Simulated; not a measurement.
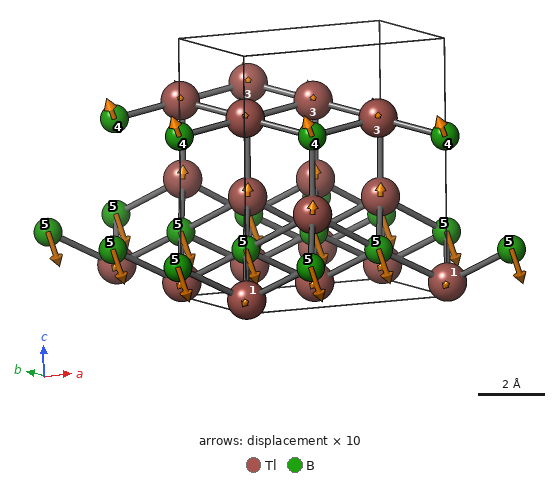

A relaxation of a crystal of Tl₃B₂ (a generated structure, set up in Cm) (coarse preliminary run). The starting structure is drawn; orange arrows show the displacements (the part carried along by the change of the cell is left out), magnified 10 times.

A ball-and-stick model of the conventional cell (2 times the calculation's cell), repeated 1 × 2 × 1 with one cell outlined, seen from a free direction. Lengths and directions refer to the drawn axes.

Level of theory: DFT PBE, scalar-relativistic, plane waves, PAW.

Input file:
```yaml
crystal:
  lattice:
    - [3.5098807548, -1.9746448812, 0.0]
    - [3.5098807548, 1.9746448812, 0.0]
    - [-0.0982974462, 0.0, 7.9187702623]
  atoms:
    - { symbol: Tl, position: [0.9975172268, 0.9975172268, 0.9463036093] }
    - { symbol: Tl, position: [0.6654480735, 0.6654480735, 0.6373849122] }
    - { symbol: Tl, position: [0.3342269271, 0.3342269271, 0.2864982668] }
    - { symbol: B, position: [0.6629378243, 0.6629378243, 0.3336840396] }
    - { symbol: B, position: [0.3383599078, 0.3383599078, 0.7961291723] }
basis:
  ecutwfc: 420
kpoints:
  mp_grid: { grid: [6, 6, 2] }
hamiltonian:
  xc: pbe
scf:
  occupations: { method: gaussian, width: 0.1 }
  lower_state_search: "off"
output:
  forces: true
  stress: true
  eigenvalues: true
relax:
  adjacent_minimum: "off"
  f_tol: 0.04
  max_steps: 70
  cell: { stress_tol: 0.4 }
```

Command:
```bash
dft run input.yaml --threads 1 --pin off --max-ram 2560MiB --backend cpu --events-out ev --progress --plain --runs-dir out
```

### Atoms of which element are displaced furthest, and by how much?

Boron: up to 0.12 Å, against 0.05 Å for thallium.

### What happened in the run?

The largest move relative to the cell is that of B5, 0.12 Å along [1 0 −2]. By element the largest moves are B 0.12 Å, Tl 0.05 Å. The volume changes by −0.9 %, with a 7.020 → 6.950 Å (−1.0 %), b 3.949 → 3.993 Å (+1.1 %), c 7.919 → 7.844 Å (−1.0 %), β 90.7° → 90.1°. Near-neighbour distances that change, for instance: Tl1–B5 2.685 → 2.558 Å, Tl2–B5 2.631 → 2.706 Å, Tl3–B4 2.344 → 2.332 Å. Bond angles that change, for instance: B5–Tl2–B5 99.9° → 95.7°, Tl2–B5–Tl2 99.9° → 95.7°, Tl1–B5–Tl2 177.8° → 174.0°. The space group stays Cm (No. 8). The energy falls by 5.2 meV per atom in 3 accepted moves (5 points after the start). Largest force component: 0.25 eV/Å at the start, 0.021 eV/Å at the end. The pressure goes from 0.02 to 0.00 GPa. The line search rejected the trial step at point 1 of the run. The SCF was repeated once at an unchanged geometry on a basis and grid sized afresh for the cell, which shifted the energy by 0.1 meV per atom at most.

Limits of the set-up: the k-point mesh is coarse for a cell with partly filled bands.

Run time: the PBE cell relaxation behind this (5 atoms in its input) took 36 s on one thread of Arm Neoverse V2, with a peak memory of 0.35 GiB. The host was shared, so the time is rough. The program was a development build.
